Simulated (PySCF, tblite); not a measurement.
**C₅H₉F₃SeSi: geometry, infrared bands and NMR shifts**

Aim: predict the infrared bands and NMR shifts of C₅H₉F₃SeSi (`C=CC[SiH2][Se]CC(F)(F)F`).

The runs use tblite 0.8.0 and PySCF 2.14.0, with density-fitted response routines of our own; the level of theory stands in each step. All values are computed, except where a source is named. Atoms count from 0, in the outputs and in this text.

**1. The molecule as given**

19 atoms, charge 0, multiplicity 1; geometry from: force field or distance geometry start.

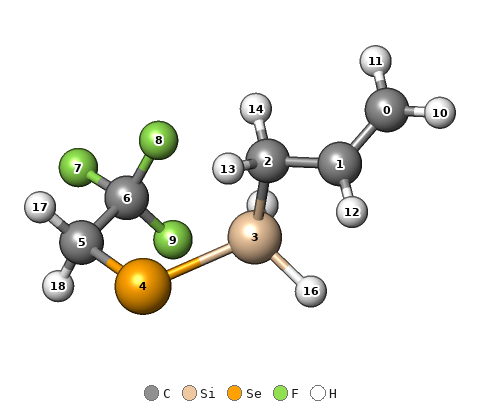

As it starts; carbon grey, silicon light orange, selenium orange, fluorine green, hydrogen white, atoms numbered.

**2. Relaxing the molecule with GFN2-xTB**

Job settings and geometry (Å):

```
{"job": {"kind": "relax", "xc": "GFN2-xTB", "basis": "xTB"}, "charge": 0, "multiplicity": 1}
C      3.737900     0.143000     0.443600
C      2.768400    -0.338500    -0.348900
C      1.411100    -0.636800     0.154800
Si     0.109600     0.374000    -0.785100
Se    -1.734300    -0.885400    -1.269300
C     -3.055800    -0.585400     0.106500
C     -2.604600     0.556300     0.976900
F     -3.603200     0.699600     1.948000
F     -1.450500     0.267100     1.677400
F     -2.557600     1.725000     0.270100
H      4.736000     0.353000     0.062900
H      3.577200     0.365700     1.498500
H      2.947500    -0.558700    -1.395200
H      1.212500    -1.708100    -0.060500
H      1.298600    -0.481500     1.247700
H     -0.280900     1.468700     0.124000
H      0.677900     0.977600    -1.988900
H     -3.213200    -1.471400     0.755200
H     -3.986500    -0.255000    -0.394900
```

On the command line:

```sh
OMP_NUM_THREADS=1 python probes_run.py task.json out
```

The driver reads the jobs from task.json and runs them one after another.

Standard output:

```text
step      E/eV     max force
  0    -935.33459    1.829
  1    -935.52587    1.200
  2    -935.62181    1.318
  3    -935.66207    0.692
  4    -935.69322    0.380
  5    -935.70963    0.411
  6    -935.72674    0.337
  7    -935.74322    0.355
  8    -935.75801    0.391
  9    -935.77021    0.356
 10    -935.78086    0.233
 11    -935.78968    0.262
 12    -935.79684    0.215
 13    -935.80303    0.281
 14    -935.80913    0.271
 15    -935.81494    0.229
 16    -935.81943    0.142
 17    -935.82243    0.156
 18    -935.82481    0.156
 19    -935.82729    0.163
 20    -935.82965    0.115
 21    -935.83151    0.102
 22    -935.83318    0.112
 23    -935.83530    0.198
 24    -935.83768    0.202
 25    -935.83954    0.109
 26    -935.84075    0.080
 27    -935.84183    0.099
 28    -935.84311    0.153
 29    -935.84436    0.132
 30    -935.84521    0.059
 31    -935.84578    0.063
 32    -935.84644    0.087
 33    -935.84738    0.119
 34    -935.84851    0.097
 35    -935.84960    0.075
 36    -935.85069    0.083
 37    -935.85198    0.135
 38    -935.85344    0.147
 39    -935.85479    0.095
 40    -935.85590    0.081
 41    -935.85705    0.093
 42    -935.85865    0.142
 43    -935.86082    0.137
 44    -935.86328    0.132
 45    -935.86576    0.163
 46    -935.86849    0.160
 47    -935.87168    0.195
 48    -935.87474    0.168
 49    -935.87349    0.277
 50    -935.87912    0.132
 51    -935.88112    0.120
 52    -935.88997    0.192
 53    -935.89427    0.144
 54    -935.89844    0.163
 55    -935.90137    0.150
 56    -935.90466    0.172
 57    -935.90855    0.151
 58    -935.91316    0.161
 59    -935.91724    0.154
 60    -935.91978    0.185
 61    -935.92324    0.154
 62    -935.92643    0.107
 63    -935.93024    0.119
 64    -935.93276    0.132
 65    -935.93463    0.123
 66    -935.93615    0.083
 67    -935.93729    0.079
 68    -935.93830    0.072
 69    -935.93954    0.096
 70    -935.94114    0.081
 71    -935.94282    0.105
 72    -935.94407    0.081
 73    -935.94476    0.064
 74    -935.94529    0.052
 75    -935.94590    0.064
 76    -935.94666    0.076
 77    -935.94731    0.068
 78    -935.94794    0.051
 79    -935.94859    0.045
 80    -935.94932    0.054
 81    -935.94998    0.050
 82    -935.95041    0.040
 83    -935.95068    0.037
 84    -935.95094    0.036
 85    -935.95123    0.055
 86    -935.95161    0.062
 87    -935.95202    0.041
 88    -935.95246    0.036
 89    -935.95274    0.042
 90    -935.95317    0.047
 91    -935.95353    0.041
 92    -935.95391    0.046
 93    -935.95426    0.046
 94    -935.95464    0.042
 95    -935.95505    0.043
 96    -935.95550    0.049
 97    -935.95594    0.044
 98    -935.95629    0.071
 99    -935.95668    0.050
100    -935.95702    0.044
101    -935.95754    0.040
102    -935.95785    0.038
103    -935.95823    0.042
104    -935.95852    0.039
105    -935.95880    0.041
106    -935.95905    0.047
107    -935.95935    0.057
108    -935.95978    0.069
109    -935.96027    0.102
110    -935.96090    0.065
111    -935.96154    0.056
112    -935.96221    0.051
113    -935.96257    0.043
114    -935.96304    0.051
115    -935.96324    0.057
116    -935.96350    0.033
117    -935.96367    0.029
118    -935.96386    0.027
119    -935.96398    0.027
120    -935.96413    0.030
121    -935.96426    0.027
122    -935.96437    0.024
123    -935.96449    0.025
124    -935.96463    0.031
125    -935.96481    0.037
126    -935.96498    0.030
127    -935.96510    0.020
128    -935.96517    0.022
129    -935.96523    0.019
130    -935.96529    0.014
131    -935.96534    0.014
132    -935.96537    0.014
133    -935.96540    0.013
134    -935.96543    0.014
135    -935.96547    0.017
136    -935.96552    0.016
137    -935.96555    0.014
138    -935.96559    0.013
139    -935.96562    0.012
140    -935.96565    0.013
141    -935.96567    0.013
142    -935.96569    0.011
143    -935.96571    0.008
```

The steps of the relaxation: (not every step is listed)

| step | energy from step 0 (eV) | largest force (eV/Å) |
| --- | --- | --- |
| 0 | 0.0000 | 1.8288 |
| 1 | -0.1913 | 1.1996 |
| 2 | -0.2872 | 1.3184 |
| 3 | -0.3275 | 0.6920 |
| 4 | -0.3586 | 0.3804 |
| 5 | -0.3750 | 0.4114 |
| 6 | -0.3921 | 0.3368 |
| 7 | -0.4086 | 0.3547 |
| 8 | -0.4234 | 0.3912 |
| 21 | -0.4969 | 0.1017 |
| 34 | -0.5139 | 0.0966 |
| 47 | -0.5371 | 0.1950 |
| 60 | -0.5852 | 0.1852 |
| 73 | -0.6102 | 0.0640 |
| 86 | -0.6170 | 0.0622 |
| 99 | -0.6221 | 0.0505 |
| 112 | -0.6276 | 0.0513 |
| 125 | -0.6302 | 0.0366 |
| 138 | -0.6310 | 0.0135 |
| 139 | -0.6310 | 0.0122 |
| 140 | -0.6311 | 0.0130 |
| 141 | -0.6311 | 0.0129 |
| 142 | -0.6311 | 0.0114 |
| 143 | -0.6311 | 0.0078 |

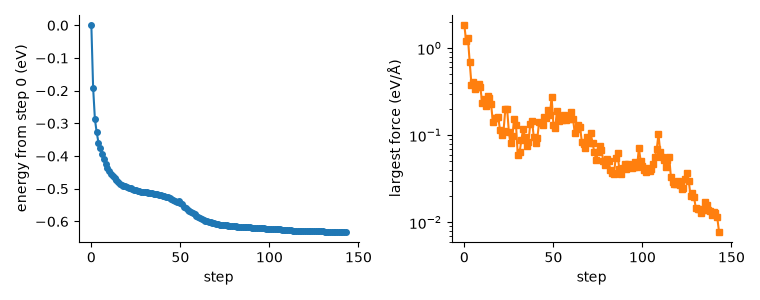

Energy and largest force along the relaxation.

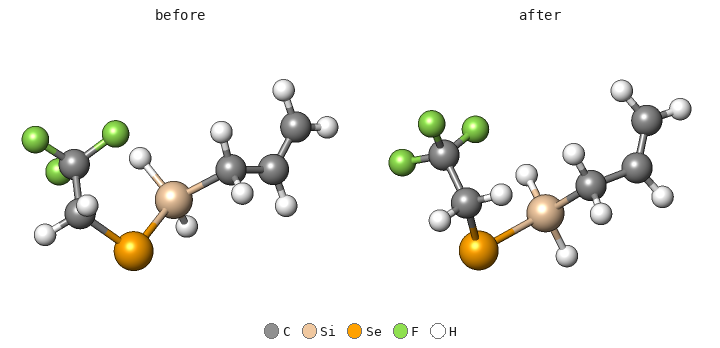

The geometry before (left) and after (right).

Distances of close pairs at the start and the end, largest changes first:

| bond | before (Å) | after (Å) | change (Å) |
| --- | --- | --- | --- |
| C6–F7 | 1.400 | 1.346 | -0.054 |
| Se4–C5 | 1.931 | 1.968 | +0.037 |
| C6–F8 | 1.381 | 1.345 | -0.036 |
| C6–F9 | 1.367 | 1.334 | -0.032 |
| Si3–Se4 | 2.285 | 2.316 | +0.031 |
| C0–C1 | 1.342 | 1.320 | -0.021 |
| C5–H17 | 1.109 | 1.090 | -0.019 |
| C2–H14 | 1.110 | 1.091 | -0.019 |

The next job starts from the end point, and lists it.

**3. Harmonic vibrations with GFN2-xTB**

Job settings and geometry (Å):

```
{"job": {"kind": "ir", "xc": "GFN2-xTB", "basis": "xTB"}, "charge": 0, "multiplicity": 1}
C      3.211325     0.051326     0.843008
C      2.556313    -0.515162    -0.153375
C      1.083807    -0.735910    -0.168657
Si     0.250751     0.566400    -1.290684
Se    -1.995893     0.070146    -1.553030
C     -2.486859    -0.537566     0.253679
C     -2.518113     0.615440     1.220130
F     -2.956041     0.233501     2.434517
F     -1.302440     1.154089     1.419748
F     -3.314909     1.607777     0.819391
H      4.275901     0.204868     0.812318
H      2.705091     0.380030     1.735736
H      3.082615    -0.831299    -1.043612
H      0.863214    -1.738304    -0.542527
H      0.695901    -0.656060     0.847893
H      0.387450     1.911042    -0.738273
H      0.724445     0.482742    -2.671316
H     -1.782954    -1.290826     0.607758
H     -3.489407    -0.962982     0.190161
```

Standard output:

```text
mode    cm-1     km/mol
  1      23.8      0.40
  2      29.4      0.30
  3      47.6      0.30
  4      66.8      2.23
  5      88.2      2.78
  6      98.2      0.82
  7     120.0      5.11
  8     147.6      0.72
  9     208.9      1.33
 10     281.2      8.27
 11     331.5      3.70
 12     360.4     38.66
 13     416.7      5.51
 14     441.6     31.78
 15     463.4      6.80
 16     472.5      7.16
 17     554.5     10.90
 18     567.2     41.90
 19     592.3      5.85
 20     642.0     10.05
 21     683.2    426.88
 22     747.2     66.24
 23     761.0    181.09
 24     790.2     52.73
 25     806.6      9.56
 26     821.7     10.55
 27     888.8     15.61
 28     953.8     11.79
 29     987.6    156.41
 30    1019.0     11.14
 31    1031.4    287.22
 32    1047.3     39.85
 33    1158.0     99.77
 34    1169.8     68.24
 35    1176.5     97.59
 36    1201.7    110.04
 37    1209.4     29.20
 38    1296.7     11.57
 39    1393.6     11.73
 40    1408.0      5.69
 41    1446.7      1.11
 42    1710.5     27.29
 43    2271.1    213.42
 44    2286.7    196.37
 45    2957.8     25.88
 46    2980.8     22.28
 47    2984.1      2.00
 48    2989.5      0.26
 49    3063.2     35.22
 50    3102.5     18.13
 51    3132.8     48.34
```

Which atoms move in the most intense modes:

| cm⁻¹ | km/mol | atoms |
| --- | --- | --- |
| 683 | 426.9 | H16 48 %, H15 34 %, Si3 14 % |
| 761 | 181.1 | C2 22 %, H15 22 %, H16 22 %, Si3 16 % |
| 988 | 156.4 | C6 30 %, H17 26 %, H18 23 %, F8 11 % |
| 1031 | 287.2 | C6 62 %, F7 20 % |
| 1158 | 99.8 | C6 44 %, H18 34 %, H17 10 % |
| 1202 | 110.0 | C6 34 %, C5 20 %, H14 14 %, H18 12 % |
| 2271 | 213.4 | H16 96 % |
| 2287 | 196.4 | H15 96 % |

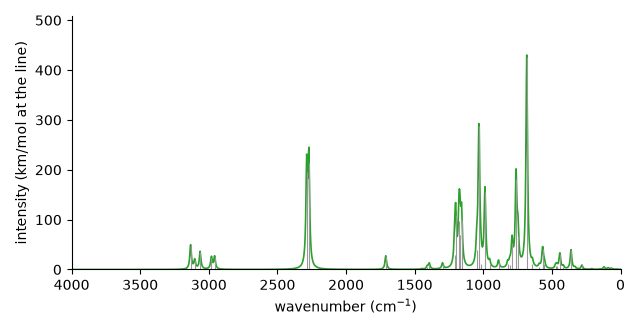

The infrared spectrum from these modes, unscaled. Lines are broadened to a width of 14 cm⁻¹ (Lorentzian).

**4. Nuclear shieldings: PBE0/pcSseg-1**

Same as in step 3 but for these lines:

```diff
@@ -1,2 +1,2 @@
-{"job": {"kind": "ir", "xc": "GFN2-xTB", "basis": "xTB"}, "charge": 0, "multiplicity": 1}
+{"job": {"kind": "nmr", "xc": "PBE0", "basis": "pcSseg-1"}, "charge": 0, "multiplicity": 1}
 C      3.211325     0.051326     0.843008
```

Level: GIAO PBE0/pcSseg-1 NMR shielding, non-relativistic, gas phase.

Standard output:

```text
coarse grid: 77792 points
cycle   1  E = -3185.1461149609  dE =  2.272e-01  |g| = 1.116e+00  |ddm| = 4.023e+00
cycle   2  E = -3185.0220612205  dE =  1.241e-01  |g| = 1.363e+00  |ddm| = 1.203e+00
cycle   3  E = -3185.3025143787  dE = -2.805e-01  |g| = 1.820e-01  |ddm| = 7.599e-01
cycle   4  E = -3185.3066267258  dE = -4.112e-03  |g| = 5.600e-02  |ddm| = 1.218e-01
cycle   5  E = -3185.3071565952  dE = -5.299e-04  |g| = 1.491e-02  |ddm| = 5.372e-02
cycle   6  E = -3185.3072191681  dE = -6.257e-05  |g| = 2.804e-03  |ddm| = 1.855e-02
cycle   7  E = -3185.3072210948  dE = -1.927e-06  |g| = 1.003e-03  |ddm| = 3.498e-03
final grid: 164200 points
cycle   8  E = -3185.3072107624  dE =  4.746e-08  |g| = 1.209e-03  |ddm| = 2.444e-03
cycle   9  E = -3185.3072105206  dE =  2.418e-07  |g| = 1.576e-03  |ddm| = 2.226e-03
cycle  10  E = -3185.3072110757  dE = -5.551e-07  |g| = 2.033e-04  |ddm| = 1.310e-03
cycle  11  E = -3185.3072110856  dE = -9.868e-09  |g| = 1.955e-05  |ddm| = 1.695e-04
cycle  12  E = -3185.3072110857  dE = -8.185e-11  |g| = 6.190e-06  |ddm| = 1.964e-05
converged SCF energy = -3185.3072110857

GIAO shielding tensors (ppm)
atom      isotropic    diamagn.    paramagn.     s11        s22        s33       span
  0 C       63.759     253.372    -189.613    -48.692     83.385    156.585    205.277
  1 C       47.828     256.314    -208.486    -71.908     54.603    160.790    232.697
  2 C      162.241     255.172     -92.931    141.923    159.193    185.607     43.684
  3 Si     378.320     880.275    -501.955    337.975    379.291    417.694     79.719
  4 Se    1924.511    3001.148   -1076.636   1655.792   1702.702   2415.039    759.247
  5 C      154.501     252.233     -97.733    134.128    153.681    175.692     41.564
  6 C       51.056     241.932    -190.875     43.990     50.286     58.893     14.904
  7 F      248.119     469.915    -221.795    156.863    246.957    340.538    183.675
  8 F      253.688     480.921    -227.233    174.446    250.718    335.901    161.455
  9 F      252.360     470.774    -218.414    170.548    251.200    335.333    164.784
 10 H       26.408      27.015      -0.607     23.501     25.243     30.480      6.979
 11 H       26.207      32.093      -5.886     22.903     25.001     30.716      7.813
 12 H       25.583      29.507      -3.924     23.260     24.796     28.694      5.434
 13 H       29.744      32.546      -2.802     24.777     30.214     34.242      9.464
 14 H       29.236      35.630      -6.393     24.272     31.089     32.349      8.077
 15 H       26.801      30.162      -3.361     22.946     25.741     31.714      8.768
 16 H       26.967      29.526      -2.559     22.716     25.192     32.993     10.278
 17 H       28.699      32.807      -4.108     23.375     28.163     34.559     11.184
 18 H       28.888      28.240       0.648     22.446     27.581     36.636     14.190
```

It took 2 min on 1 thread of Arm Neoverse N1, shared host; peak memory 1.1 GiB.

Shifts follow as δ = σ(reference) − σ, with reference shieldings (ppm) from runs at the same level and on the same kind of geometry: ¹H TMS 31.72, ¹³C TMS 186.9, ²⁹Si TMS 349.2, ¹⁹F CFCl3 170.9, ⁷⁷Se Me2Se 1758. The references are single molecules in the gas phase, so shifts against H2O, NH3, PH3, H3PO4 or CFCl3 are not on the usual liquid scales and can be off by tens of ppm. Atoms listed in one row are averaged.

| atoms | environment | σ (ppm) | δ (ppm) |
| --- | --- | --- | --- |
| C1 | alkene CH | 47.8 | 139.1 |
| C6 | CF3 carbon | 51.1 | 135.9 |
| C0 | terminal =CH2 carbon | 63.8 | 123.2 |
| C5 | sp3 CH2 bonded to Se | 154.5 | 32.4 |
| C2 | allylic sp3 CH2 bonded to Si | 162.2 | 24.7 |
| H12 | hydrogen on an alkene CH | 25.58 | 6.13 |
| H11 | hydrogen on a terminal =CH2 carbon | 26.21 | 5.51 |
| H10 | hydrogen on a terminal =CH2 carbon | 26.41 | 5.31 |
| H15, H16 | hydrogen on a silicon bonded to C, Se | 26.88 | 4.83 |
| H17, H18 | hydrogen on an sp3 CH2 bonded to Se | 28.79 | 2.92 |
| H13, H14 | hydrogen on an allylic sp3 CH2 bonded to Si | 29.49 | 2.23 |
| Si3 | silicon bonded to C, Se, 2 H | 378.3 | -29.2 |
| Se4 | selenium bonded to C, Si | 1925 | -166 |
| F7, F8, F9 | fluorine of a CF3 group | 251.4 | -80.4 |

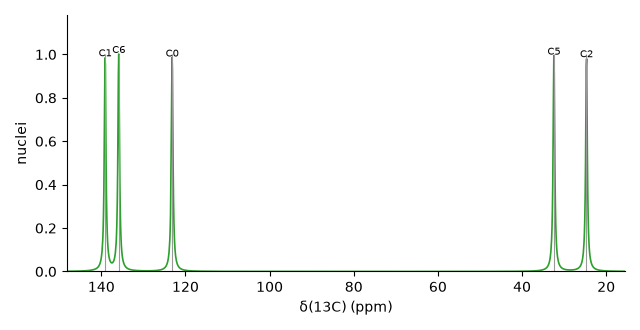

¹³C lines at the computed shifts, without couplings. Lines are broadened to a width of 0.46 ppm (Lorentzian).

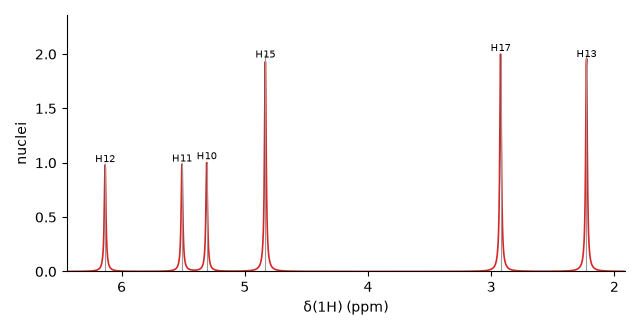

¹H lines at the computed shifts, without couplings. Lines are broadened to a width of 0.02 ppm (Lorentzian).

Charges from the same density, by scheme (e):

| atoms | Mulliken | IAO | Hirshfeld | ESP fit |
| --- | --- | --- | --- | --- |
| C0 | -0.15 | -0.33 | -0.11 | -0.49 |
| C1 | -0.26 | -0.13 | -0.04 | -0.05 |
| C2 | -0.50 | -0.53 | -0.16 | -0.36 |
| Si3 | 0.68 | 0.64 | 0.29 | 0.31 |
| Se4 | -0.35 | -0.10 | -0.05 | -0.16 |
| C5 | -0.37 | -0.42 | -0.11 | -0.63 |
| C6 | 0.80 | 0.81 | 0.25 | 0.70 |
| F7, F8, F9 | -0.27 | -0.28 | -0.09 | -0.21 |

ESP fit charges:

C0 -0.49; C1 -0.05; C2 -0.36; Si3 0.31; Se4 -0.16; C5 -0.63; C6 0.70; F7 -0.22; F8 -0.20; F9 -0.20; H10 0.19; H11 0.21; H12 0.14; H13 0.13; H14 0.19; H15 -0.03; H16 -0.02; H17 0.21; H18 0.30

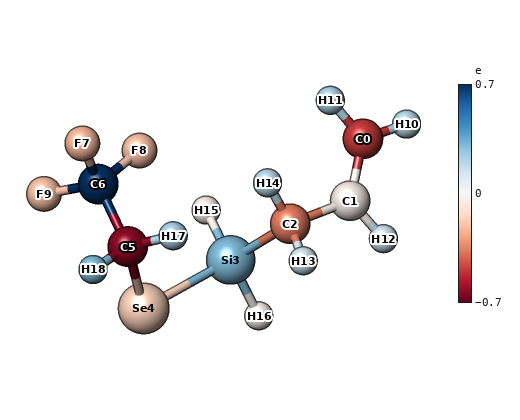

ESP fit charges, as colours on the atoms.

Mayer bond orders: C0–C1 1.97, C1–C2 1.05, C2–Si3 0.89, Si3–Se4 0.88, Se4–C5 1.04, C5–C6 0.98, C6–F7 1.00, C6–F8 0.97, C6–F9 1.02.

**5. Outcome**

| quantity | value |
| --- | --- |
| strongest single infrared mode (GFN2-xTB) | 683 cm⁻¹, 427 km/mol |
| zero-point energy (GFN2-xTB) | 79.2 kcal/mol |
| ¹³C shifts against TMS (PBE0/pcSseg-1) | 139.1, 135.9, 123.2, 32.4, 24.7 ppm |
| ¹H shifts against TMS (PBE0/pcSseg-1, means over atoms taken as alike) | 6.13, 5.51, 5.31, 4.83, 2.92, 2.23 ppm |
| ²⁹Si shifts against TMS (PBE0/pcSseg-1) | -29.2 ppm |
| ⁷⁷Se shifts against Me2Se (PBE0/pcSseg-1) | -166 ppm |
| ¹⁹F shifts against CFCl3 (PBE0/pcSseg-1, means over atoms taken as alike) | -80.4 ppm |

What this shows: Over 143 steps the energy fell by 0.631 eV; of the close pairs, C6–F7 changed most, 1.400 to 1.346 Å. All 51 modes are real, so the xTB geometry is a minimum. The strongest single mode, at 683 cm⁻¹, moves mainly H16 and H15. GFN2-xTB is a fitted tight-binding method: band positions and strengths are rough. Its intensities can rank the bands wrongly. C1 (alkene CH) lies farthest downfield among carbon, at 139.1 ppm; the olefinic region. H12 (hydrogen on an alkene CH) lies farthest downfield among hydrogen, at 6.13 ppm; a vinylic proton, deshielded by the sp2 carbon and the C=C anisotropy. At PBE0/pcSseg-1: The largest span, 759 ppm, is at Se4, where the paramagnetic term is -1077 ppm. Spin-orbit coupling is left out, which matters for shieldings and couplings at and beside the heavy atoms.
